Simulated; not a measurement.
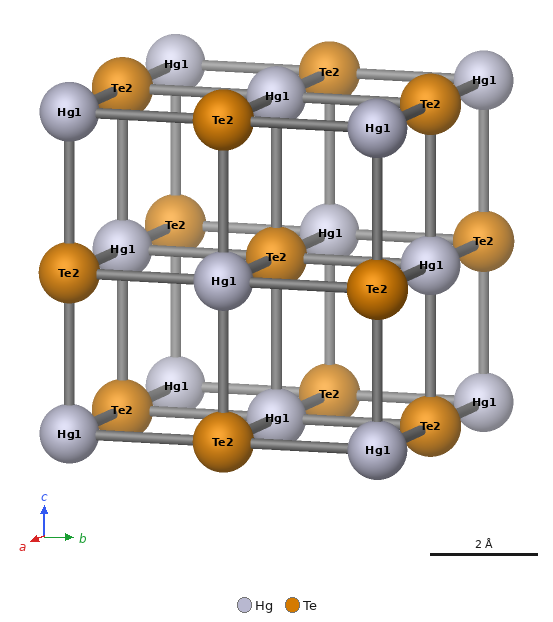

**Figure 1.** The structure (ball-and-stick view of the cell 4 times as large as that of the calculation, set on its symmetry axes, seen slightly off an axis; atoms are numbered from 1 in the order of the input).

Single-point calculation of HgTe

HgTe (Fm-3m, 2 atoms in the cell), computed with DFT, PBE, PAW with the program's default frozen-core files, scalar-relativistic, no spin polarisation.

It belongs to a series of runs on one base structure; here: volume scaled by 1, to set the pressure. Figures and captions count atoms from 1; the log counts them from 0 in places.

### Input
```yaml
crystal:
  lattice:
    - [0.0, 3.072231815, 3.072231815]
    - [3.072231815, 0.0, 3.072231815]
    - [3.072231815, 3.072231815, 0.0]
  atoms:
    - { symbol: Hg, position: [0.0, 0.0, 0.0] }
    - { symbol: Te, position: [0.5, 0.5, 0.5] }
kpoints:
  mp_grid: { grid: [11, 11, 11] }
scf:
  occupations: { method: fermi_dirac, width: 0.1 }
hamiltonian:
  xc: pbe
  pseudopotentials: { kind: paw }
output:
  forces: true
  stress: true
  eigenvalues: true
```

Machine: 1 thread of Intel Xeon (Sapphire Rapids), 64 GiB of memory available, shared host.

Launched with:
```bash
dft run input.yaml --threads 1 --pin off --max-ram 3584MiB --backend cpu --events-out ev --progress --plain --runs-dir out
```

### What the program printed
```
Engine: dft, x86_64-unknown-linux-gnu
Pseudopotentials: kind: paw
Pseudopotential: Hg, paw, valence charge 20, recommended cutoff 420 eV (normal), Hg.paw
Pseudopotential: Te, paw, valence charge 16, recommended cutoff 420 eV (normal), Te.paw
Functional definition: PBE
  parameter kappa = 0.804
  parameter beta = 0.06672455060314922
  exchange = pbe_x(kappa = kappa, mu = beta*pi^2/3)
  correlation = pbe_c(beta = beta)
Crystal: 2 atoms, lattice volume = 57.995 Å³
Basis set: ecut = 420 eV, 1139 PW (Γ), exchange–correlation on 60×60×60 points (8 copies of the dense FFT grid, shifted against one another)
Bands: 22, of which v1, the nominal top of the filled ones, is band 18 counted from 1 (17 counted from 0)
Symmetry: 48 space group operations
Space group: Fm-3m (ITA 225), of the structure as read, at distance tolerance 3.9e-5 Å
k-points: 56 of 1331
Non-local potential: Hg, projectors of the file, l = 0: 3, l = 1: 2, l = 2: 2, l = 3: 1
Non-local potential: Te, projectors of the file, l = 0: 2, l = 1: 2, l = 2: 2, l = 3: 2
PAW form: soft (Blöchl's): semilocal exchange-correlation on the pseudo side does not see the compensation charge
PAW one-centre angular grid: Hg, 590 points (default); XC on 64 Gauss nodes
PAW one-centre angular grid: Te, 590 points (default); XC on 64 Gauss nodes
Initial density: superposition of atomic densities (neutral atoms: chi_scale 0, normalization atom), corrected by the library's trained network
Initial wavefunctions: pseudopotential atomic-orbital guess
Functional: x = pbe(κ = 0.804, μ = 0.2195149727645171), c = pbe(β = 0.06672455060314922)
SCF iter   1: F=—  HF=-20793.467168 eV  |F-HF|=—  |Δ(HF+E_count)|=         —  Δρ=1.03e-3  dr2=9.35e-4  ethr=1.77e-3  ⟨swp⟩=5.9  Hψ=5630  notcnv=0
preconditioner: auto → LDOS  [metal: Δε(μ)=0.079 eV  Ē_g=10.388 eV  σ=0.100 eV  W_gap=0.19  n_scr=14 (ndim 8)  ℏωp=20.7 eV  f_vac=0.031  D(μ)=1.15/eV (n_scr^D=8)  β→1.0]
SCF iter   2: F=—  HF=-20793.467197 eV  |F-HF|=—  |Δ(HF+E_count)|=   2.90e-5  Δρ=5.44e-4  dr2=1.39e-4  ethr=2.60e-6  ⟨swp⟩=3.7  Hψ=3120  notcnv=0
SCF iter   3: F=—  HF=-20793.467180 eV  |F-HF|=—  |Δ(HF+E_count)|=   1.72e-5  Δρ=2.69e-4  dr2=3.69e-5  ethr=3.86e-7  ⟨swp⟩=2.0  Hψ=2245  notcnv=0
SCF iter   4: F=—  HF=-20793.467165 eV  |F-HF|=—  |Δ(HF+E_count)|=   1.53e-5  Δρ=4.81e-5  dr2=1.29e-6  ethr=1.03e-7  ⟨swp⟩=2.5  Hψ=2159  notcnv=0
iter 5 did not close the SCF: its close was put off for the readings that it lacked (scf_convergence_deferred on its scf_iter line)
SCF iter   5: F=-20793.467164 eV  HF=-20793.467164 eV  |F-HF|=1.26e-8  |Δ(HF+E_count)|=   4.50e-7  Δρ=7.74e-6  dr2=2.33e-8  ethr=3.59e-9  ⟨swp⟩=2.1  Hψ=2034  notcnv=0
SCF iter   6: F=-20793.467164 eV  HF=-20793.467164 eV  |F-HF|=3.17e-10  |Δ(HF+E_count)|=   3.54e-9  Δρ=1.07e-6  dr2=5.72e-10  ethr=6.48e-11  ⟨swp⟩=3.6  Hψ=5304  notcnv=0
SCF 1 converged in 6 iterations: F = -20793.467164 eV  dr2 = 5.72e-10
  greatest PAW one-centre occupation: 1.000 electrons in one spin orbital (limit 2), on the Hg atom at site 0 (counted from 0), in its partial waves of l = 0
SCF converged after 6 iterations
Free energy (F): -20793.467164 eV
Harris-Foulkes:  -20793.467164 eV  (|F-HF|=3.17e-10)
Internal energy: -20793.428767 eV  (E = F + TS)
E sigma→0 (E₀):  -20793.447966 eV
Entropy (-TS):   -0.038397 eV (-19.198 meV/atom)
Fermi energy:    10.707397 eV
--- Per-component energies (eV) ---
  E_band       = -690.085183
  E_kinetic    = 783.066189
  E_local      = -4044.300514  (includes V_loc(G=0)·N_el)
  E_nonlocal   = -237.767564
  E_hartree    = 1997.839969
  E_xc         = -344.211635
  E_vxc        = -365.778892  (∫ρ·V_xc dr)
  E_paw        = -14606.578161  (= ΣΔE_a)
  E_vpaw       = -820.986431  (= ΣTr[D̂ρ^β])
  E_aug_tail   = 0.000826  (compensation charges beyond the density's cutoff)
  E_ewald      = -4341.477877
  E_smearing   = -0.038397  (= −TS)
  E_closure    = 0.000000  (closes the sum)
  Σ components = -20793.467164   (vs F -20793.467164, Δ=0.00e0)
--- Forces (eV/Å), atoms counted from 1 ---
  atom   1  Hg    -0.00000000     0.00000000    -0.00000000
  atom   2  Te     0.00000000    -0.00000000     0.00000000
  max |Σ_I F_I| component: 3.54e-29 eV/Å
--- Stress (GPa, compression-positive) ---
       -0.020987       0.000000       0.000000
        0.000000      -0.020987       0.000000
        0.000000       0.000000      -0.020987
  P = ⅓ Tr σ = -0.0210 GPa (-0.210 kbar)
--- Band table (eV; the first three rows and the last of 56) ---
  k-point 0: bands = ["-103.8785", "-52.3281", "-52.3281", "-52.3281", "-25.8898", "-25.8898", "-25.8893", "-25.8893", "-25.8893", "-1.1566", "4.1131", "4.1131", "4.1690", "4.1690", "4.1690", "9.6940", "10.0402", "10.0402", "10.0402", "18.4178", "18.4178", "18.4178"]
  k-point 1: bands = ["-103.8785", "-52.3282", "-52.3282", "-52.3282", "-25.8897", "-25.8897", "-25.8893", "-25.8893", "-25.8893", "-1.0878", "4.0879", "4.0879", "4.1606", "4.1785", "4.1785", "8.6202", "10.1036", "10.1036", "11.0772", "17.2710", "17.7673", "17.7673"]
  k-point 2: bands = ["-103.8785", "-52.3282", "-52.3282", "-52.3282", "-25.8897", "-25.8897", "-25.8892", "-25.8890", "-25.8890", "-0.8902", "4.0162", "4.0162", "4.1299", "4.2105", "4.2105", "7.4504", "10.2788", "10.2788", "12.1162", "16.1291", "16.8162", "16.8162"]
  k-point 55: bands = ["-103.8785", "-52.3284", "-52.3284", "-52.3283", "-25.8899", "-25.8891", "-25.8888", "-25.8886", "-25.8877", "-0.0276", "3.9130", "4.1287", "4.1809", "4.3893", "4.7505", "6.3869", "7.4653", "8.0106", "12.3362", "15.4837", "17.3026", "17.7713"]
```

### Results in brief

| quantity | value |
| --- | --- |
| outcome | converged |
| space group (tolerance 0.01 Å) | Fm-3m (225) |
| electrons treated | 36 |
| free energy | −20793.4672 eV |
| Fermi energy | 10.707 eV |
| pressure | −0.02 GPa |
| largest force (length of the vector) | under 0.001 eV/Å |
| wall time | 2.5 s |
| peak memory | 0.42 GiB |

### Notes

Spin–orbit coupling is left out, which matters for Hg.
